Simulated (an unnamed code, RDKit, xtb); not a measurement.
# Isomers of C2H8F3NSi2, a sample narrowed down, part 2 of 2

A sample of isomers of C2H8F3NSi2 is drawn. Aim: find which of them has the lowest free energy at 298.15 K, then its properties. The sample is small against all isomers, and the most stable one of this formula need not be in it.

xtb, the unnamed code and PySCF; isolated molecules. The steps go on from the part before.

### Step 6. Ranking at PBE-D3(BJ)/def2-SVP

| label | spin | r2SCAN-D4/def2-SVP (kcal/mol) | PBE-D3(BJ)/def2-SVP, relaxed (kcal/mol) | time |
| --- | --- | --- | --- | --- |
| c400c | singlet | 0.0 | 0.0 | 29 s |
| c271a | singlet | 2.5 | 1.1 | 40 s |
| c103d | singlet | 11.1 | 8.0 | 20 s |
| c519a | singlet | 16.3 | 15.2 | 16 s |

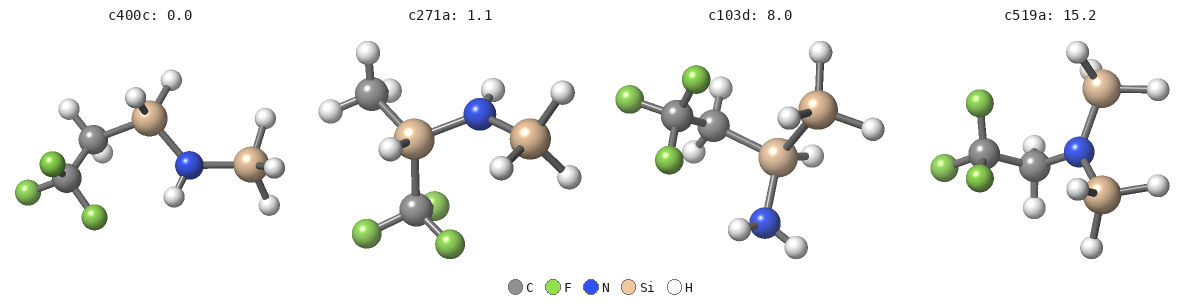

The relaxed structures, with energies at PBE-D3(BJ)/def2-SVP in kcal/mol.

### Step 7. Are they minima? Harmonic frequencies

The lowest few in one piece go on as finalists (c519a drops out). In this search the thermal terms come from GFN2-xTB at its own nearest minimum. The first, c400c:

Contents of start.xyz:

```xyz
16
c400c
C     -2.204633     0.485611     0.547204
C     -0.754331     0.572205     0.952031
F     -2.340450     0.444548    -0.815282
F     -2.800383    -0.630817     1.032460
F     -2.929846     1.545112     0.974763
N      0.366789    -0.864642    -1.401203
Si     0.344833    -0.867476     0.346336
Si     1.653933    -1.334764    -2.495016
H     -0.711539     0.616540     2.059652
H     -0.343094     1.525198     0.562690
H     -0.178114    -2.136428     0.968073
H      1.744958    -0.633006     0.836453
H     -0.551577    -0.689445    -1.825944
H      2.933356    -1.297554    -1.707284
H      1.487282    -2.719705    -3.070129
H      1.731611    -0.375327    -3.653187
```

Run with:

```console
xtb start.xyz --gfn 2 --ohess tight
```

Standard output, cut to the lines that bear on the results:

```text
* xtb version 6.7.1
[...]
          :  # basis functions                  52          :
[...]
          :  # electrons                        50          :
[...]
          :  Hamiltonian                  GFN2-xTB          :
[...]
          :  net charge                          0          :
          :  unpaired electrons                  0          :
[...]
   *** convergence criteria satisfied after 14 iterations ***
[...]
   *** GEOMETRY OPTIMIZATION CONVERGED AFTER 26 ITERATIONS ***
[...]
   *** convergence criteria satisfied after 3 iterations ***
[...]
         ::                     SUMMARY                     ::
         :::::::::::::::::::::::::::::::::::::::::::::::::::::
         :: total energy             -29.010475600886 Eh    ::
         :: gradient norm              0.000210396848 Eh/a0 ::
         :: HOMO-LUMO gap              5.215867245481 eV    ::
         ::.................................................::
         :: SCC energy               -29.198809050121 Eh    ::
         :: -> isotropic ES            0.078583300143 Eh    ::
         :: -> anisotropic ES          0.004459729553 Eh    ::
         :: -> anisotropic XC         -0.018792749346 Eh    ::
         :: -> dispersion             -0.011628016428 Eh    ::
         :: repulsion energy           0.188333449235 Eh    ::
         :: add. restraining           0.000000000000 Eh    ::
         :: total charge               0.000000000000 e     ::
         :::::::::::::::::::::::::::::::::::::::::::::::::::::
[...]
        25        2.0000           -0.3982796             -10.8377 (HOMO)
        26                         -0.2065999              -5.6219 (LUMO)
[...]
molecular dipole:
                 x           y           z       tot (Debye)
 q only:        1.646      -0.467      -0.364
   full:        1.145      -0.123      -0.115       2.942
molecular quadrupole (traceless):
[...]
          | TOTAL ENERGY              -29.010475600886 Eh   |
          | TOTAL ENTHALPY            -28.901087270584 Eh   |
          | TOTAL FREE ENERGY         -28.950988867016 Eh   |
          | GRADIENT NORM               0.000210349209 Eh/α |
[...]
```

### Step 8. Thermal terms of the finalists

As xtb prints them, at 298.15 K, with its own treatment of low modes:

| label | SMILES | spin | lowest mode (cm⁻¹) | zero-point (kcal/mol) | G − E (kcal/mol) |
| --- | --- | --- | --- | --- | --- |
| c400c | FC(F)(F)C[SiH2]N[SiH3] | singlet | 25 | 60.9 | 37.3 |
| c271a | C[Si@H](N[SiH3])C(F)(F)F | singlet | 38 | 61.4 | 37.3 |
| c103d | N[Si@H]([SiH3])CC(F)(F)F | singlet | 24 | 61.8 | 38.3 |

### Step 9. The final energy

Single points at CCSD(T)/def2-SVP + MP2/def2-TZVPP - MP2/def2-SVP on the refined geometries decide the order.

c400c, CCSD(T)/def2-SVP:

Contents of input.yaml:

```yaml
crystal:
  periodic: [false, false, false]
  atoms:
    - {symbol: C, position_ang: [-2.204633, 0.485611, 0.547204]}
    - {symbol: C, position_ang: [-0.754331, 0.572205, 0.952031]}
    - {symbol: F, position_ang: [-2.340450, 0.444548, -0.815282]}
    - {symbol: F, position_ang: [-2.800383, -0.630817, 1.032460]}
    - {symbol: F, position_ang: [-2.929846, 1.545112, 0.974763]}
    - {symbol: "N", position_ang: [0.366789, -0.864642, -1.401203]}
    - {symbol: Si, position_ang: [0.344833, -0.867476, 0.346336]}
    - {symbol: Si, position_ang: [1.653933, -1.334764, -2.495016]}
    - {symbol: H, position_ang: [-0.711539, 0.616540, 2.059652]}
    - {symbol: H, position_ang: [-0.343094, 1.525198, 0.562690]}
    - {symbol: H, position_ang: [-0.178114, -2.136428, 0.968073]}
    - {symbol: H, position_ang: [1.744958, -0.633006, 0.836453]}
    - {symbol: H, position_ang: [-0.551577, -0.689445, -1.825944]}
    - {symbol: H, position_ang: [2.933356, -1.297554, -1.707284]}
    - {symbol: H, position_ang: [1.487282, -2.719705, -3.070129]}
    - {symbol: H, position_ang: [1.731611, -0.375327, -3.653187]}
basis:
  gaussian:
    orbitals: def2-SVP
correlation:
  method: ccsd_t
  frozen_orbitals: {H: 0, F: 1, C: 1, Si: 5, "N": 1}
```

Run with:

```console
dft run input.yaml --threads 4 --pin off --max-ram 7830MiB --events-out events.jsonl --progress --plain --runs-dir runs
```

Standard output, cut to the lines that bear on the results:

```text
Warning: RAYON_NUM_THREADS=4 ignored (pool sized by the plan → 4); use --threads N
Functional definition: HF
  name "HF"
[...]
1566 factors; integrals over basis functions are off by at most 1.2e-3 eV
[...]
mean field -27499.08487158 eV, -1010.5727294814 hartree, gradient 1.5e-6 eV, S^2 0.000000; 0 other end points of the search recorded, 0 dependent functions left out
16 core orbitals not correlated: weight in the atoms' cores, before any rotation towards them, 1.000 or more for the frozen orbitals, at most 0.000 for the correlated occupied ones
reference -27499.08487158 eV, -1010.5727294814 hartree; 25, 25 occupied and 119, 119 virtual orbitals, 1566 factors
second order -32.36568690 eV of doubles, -0.00000000 eV of singles
cycle   1  -33.21689058 eV  change   -8.5e-1 eV  update   1.3e-1
[...]
cycle   9  -34.21284204 eV  change   -1.6e-5 eV  update   1.7e-5
perturbative correction -0.81058427 eV, -0.0297884226 hartree
Total energy: -27534.10829789 eV, -1011.8598166587 hartree
```

Wall time 62 s (4 threads of Arm Neoverse V1, shared host); peak memory 1.7 GiB.

### Step 10. c400c at MP2/def2-TZVPP

Edit input.yaml of step 9 so:

```diff
@@ -21,5 +21,5 @@
   gaussian:
-    orbitals: def2-SVP
+    orbitals: def2-TZVPP
 correlation:
-  method: ccsd_t
+  method: mp2
   frozen_orbitals: {H: 0, F: 1, C: 1, Si: 5, "N": 1}
```

Run with:

```console
dft run input.yaml --threads 4 --pin off --max-ram 7830MiB --events-out events.jsonl --progress --plain --runs-dir runs
```

Standard output:

```text
Warning: RAYON_NUM_THREADS=4 ignored (pool sized by the plan → 4); use --threads N
[... 2 set-up lines as earlier in the session ...]
  exchange = exact_x
  correlation = 0
2306 factors; integrals over basis functions are off by at most 1.3e-3 eV
mean field evaluation 1: about -27512.1502 eV, gradient 5.6e1 eV
mean field evaluation 2: about -27512.5129 eV, gradient 5.6e1 eV
mean field evaluation 4: about -27519.0493 eV, gradient 5.1e0 eV
mean field evaluation 8: about -27519.1527 eV, gradient 2.8e-1 eV
mean field -27519.15300238 eV, -1011.3102196856 hartree, gradient 7.3e-6 eV, S^2 0.000000; 0 other end points of the search recorded, 0 dependent functions left out
16 core orbitals not correlated: weight in the atoms' cores, before any rotation towards them, 1.000 or more for the frozen orbitals, at most 0.000 for the correlated occupied ones
reference -27519.15300238 eV, -1011.3102196856 hartree; 25, 25 occupied and 341, 341 virtual orbitals, 2306 factors
second order -41.79054993 eV of doubles, -0.00000000 eV of singles
Total energy: -27560.94355231 eV, -1012.8459940690 hartree
```

Run time: 12 s. Hardware: 4 threads of Arm Neoverse V1, shared host; peak memory 1.5 GiB.

### Step 11. c271a at CCSD(T)/def2-SVP

Contents of input.yaml:

```yaml
crystal:
  periodic: [false, false, false]
  atoms:
    - {symbol: C, position_ang: [-2.474669, -0.216313, 0.219295]}
    - {symbol: C, position_ang: [0.457499, 0.431048, 0.857666]}
    - {symbol: F, position_ang: [1.488037, 1.316478, 0.732002]}
    - {symbol: F, position_ang: [0.353173, 0.121455, 2.180868]}
    - {symbol: F, position_ang: [0.835817, -0.710300, 0.210807]}
    - {symbol: "N", position_ang: [-0.927287, 1.668280, -1.516199]}
    - {symbol: Si, position_ang: [-1.195047, 1.149580, 0.128317]}
    - {symbol: Si, position_ang: [0.025010, 3.054208, -2.037663]}
    - {symbol: H, position_ang: [-3.457321, 0.121908, -0.164968]}
    - {symbol: H, position_ang: [-2.603026, -0.545703, 1.270071]}
    - {symbol: H, position_ang: [-2.144418, -1.095307, -0.370818]}
    - {symbol: H, position_ang: [-1.514671, 2.340161, 0.983767]}
    - {symbol: H, position_ang: [-1.138117, 0.968688, -2.235741]}
    - {symbol: H, position_ang: [0.083528, 3.994486, -0.869009]}
    - {symbol: H, position_ang: [1.428002, 2.696362, -2.454589]}
    - {symbol: H, position_ang: [-0.641242, 3.726699, -3.208859]}
basis:
  gaussian: {orbitals: def2-SVP}
correlation: {method: ccsd_t, frozen_orbitals: {H: 0, F: 1, C: 1, Si: 5, "N": 1}}
```

Run with:

```console
dft run input.yaml --threads 4 --pin off --max-ram 7830MiB --events-out events.jsonl --progress --plain --runs-dir runs
```

Standard output, cut to the lines that bear on the results:

```text
Warning: RAYON_NUM_THREADS=4 ignored (pool sized by the plan → 4); use --threads N
[... 2 set-up lines as earlier in the session ...]
[...]
1569 factors; integrals over basis functions are off by at most 1.4e-3 eV
[...]
mean field -27498.91121473 eV, -1010.5663477100 hartree, gradient 1.6e-6 eV, S^2 0.000000; 0 other end points of the search recorded, 0 dependent functions left out
16 core orbitals not correlated: weight in the atoms' cores, before any rotation towards them, 1.000 or more for the frozen orbitals, at most 0.000 for the correlated occupied ones
reference -27498.91121473 eV, -1010.5663477100 hartree; 25, 25 occupied and 119, 119 virtual orbitals, 1569 factors
second order -32.38249674 eV of doubles, -0.00000000 eV of singles
cycle   1  -33.22425387 eV  change   -8.4e-1 eV  update   1.3e-1
[...]
cycle   9  -34.22475186 eV  change   -1.1e-5 eV  update   1.5e-5
perturbative correction -0.81127824 eV, -0.0298139255 hartree
Total energy: -27533.94724483 eV, -1011.8538980678 hartree
```

It took 64 s on 4 threads of Arm Neoverse V1, shared host; peak memory 1.7 GiB.

### Step 12. Free energies and the winner

Energies in kcal/mol from c400c; G adds the thermal terms to the CCSD(T)/def2-SVP + MP2/def2-TZVPP - MP2/def2-SVP energy. The columns left of the relaxed level are at the tight-binding geometries.

| label | SMILES | spin | GFN2-xTB | HF/STO-3G | r2SCAN-D4/def2-SVP | PBE-D3(BJ)/def2-SVP | HF/def2-SVP | MP2/def2-SVP | CCSD(T)/def2-SVP + MP2/def2-TZVPP - MP2/def2-SVP | G | share at equilibrium | T1 |
| --- | --- | --- | --- | --- | --- | --- | --- | --- | --- | --- | --- | --- |
| c400c | FC(F)(F)C[SiH2]N[SiH3] | singlet | 0.0 | 0.0 | 0.0 | 0.0 | 0.0 | 0.0 | 0.0 | 0.0 | 61.2 % | 0.011 |
| c271a | C[Si@H](N[SiH3])C(F)(F)F | singlet | 11.3 | -2.6 | 2.5 | 1.1 | 4.0 | 3.6 | 0.3 | 0.3 | 38.8 % | 0.012 |
| c103d | N[Si@H]([SiH3])CC(F)(F)F | singlet | 29.2 | 11.1 | 11.1 | 8.0 | 18.2 | 15.5 | 14.1 | 15.1 | < 0.1 % | 0.012 |

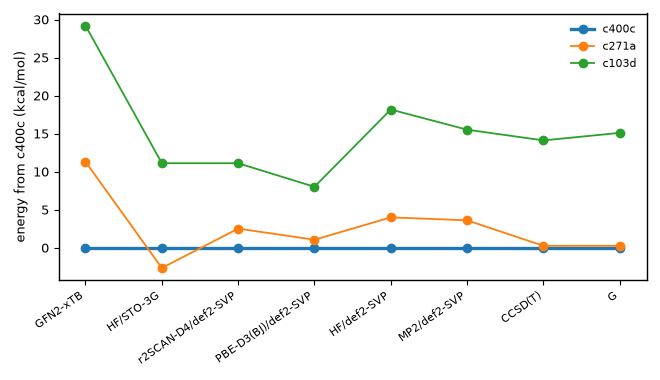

The finalists at each level, measured from c400c.

Lowest found: c400c, `FC(F)(F)C[SiH2]N[SiH3]`, a singlet. Bond lengths: C1–C2 1.508 Å, C1–F3 1.370 Å, C1–F4 1.355 Å, C1–F5 1.353 Å, C2–Si7 1.910 Å, N6–Si7 1.748 Å, N6–Si8 1.753 Å, C2–H9 1.109 Å, C2–H10 1.109 Å, Si7–H11 1.507 Å, Si7–H12 1.502 Å, N6–H13 1.027 Å, Si8–H14 1.503 Å, Si8–H15 1.509 Å, Si8–H16 1.506 Å. Some angles: C1–C2–Si7 115.2°, C2–C1–F3 111.3°, C2–C1–F4 112.0°, C2–C1–F5 112.7°, F3–C1–F4 106.7°, F3–C1–F5 106.5°, F4–C1–F5 107.2°, C2–Si7–N6 108.9°, Si7–N6–Si8 129.2°, C1–C2–H9 107.9°.

```xyz
16

C    -2.2046    0.4856    0.5472
C    -0.7543    0.5722    0.9520
F    -2.3405    0.4445   -0.8153
F    -2.8004   -0.6308    1.0325
F    -2.9298    1.5451    0.9748
N     0.3668   -0.8646   -1.4012
Si    0.3448   -0.8675    0.3463
Si    1.6539   -1.3348   -2.4950
H    -0.7115    0.6165    2.0597
H    -0.3431    1.5252    0.5627
H    -0.1781   -2.1364    0.9681
H     1.7450   -0.6330    0.8365
H    -0.5516   -0.6894   -1.8259
H     2.9334   -1.2976   -1.7073
H     1.4873   -2.7197   -3.0701
H     1.7316   -0.3753   -3.6532
```

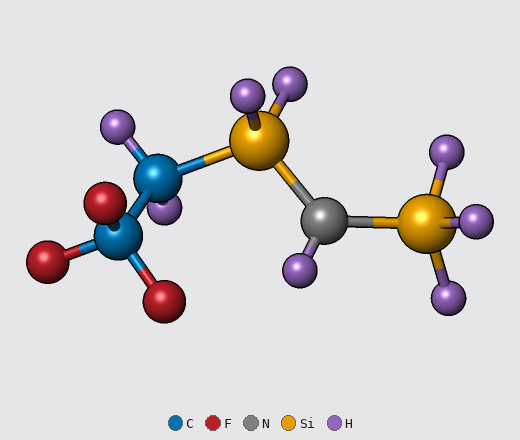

The lowest structure found, seen from a chosen angle (carbon blue, fluorine red, nitrogen grey, silicon amber, hydrogen purple).

### Step 13. Results

What follows sums up all 2 parts.

```
                                 quantity                                                                     value
                   lowest structure found                                           FC(F)(F)C[SiH2]N[SiH3], singlet
                            next finalist               C[Si@H](N[SiH3])C(F)(F)F, singlet, 0.3 kcal/mol higher in G
share at equilibrium, among the finalists                                                                    61.2 %
                                   funnel  26 starts, 22 minima at GFN2-xTB, 11 screening runs, 4 relaxed, 3 ranked
```

The search ends on `FC(F)(F)C[SiH2]N[SiH3]`. Its margin of 0.3 kcal/mol is inside the likely error of CCSD(T)/def2-SVP + MP2/def2-TZVPP - MP2/def2-SVP with harmonic terms (about 1.5 kcal/mol), so the order of the first two is not settled. r2SCAN-D4/def2-SVP, PBE-D3(BJ)/def2-SVP, HF/def2-SVP and MP2/def2-SVP already put its bonding pattern lowest among the structures in one piece; GFN2-xTB favours the singlet FC(F)(F)CN([SiH3])[SiH3] (c519a, not a finalist); HF/STO-3G favours the singlet C[Si@H](N[SiH3])C(F)(F)F (c271d, not a finalist). 4 minima inside the window were never screened. The search is not exhaustive (a finite list of starts, one conformer a finalist), so a lower isomer can't be ruled out. Only 7 drawn patterns were tried, so whole families of isomers are missing, and the result ranks this sample alone.
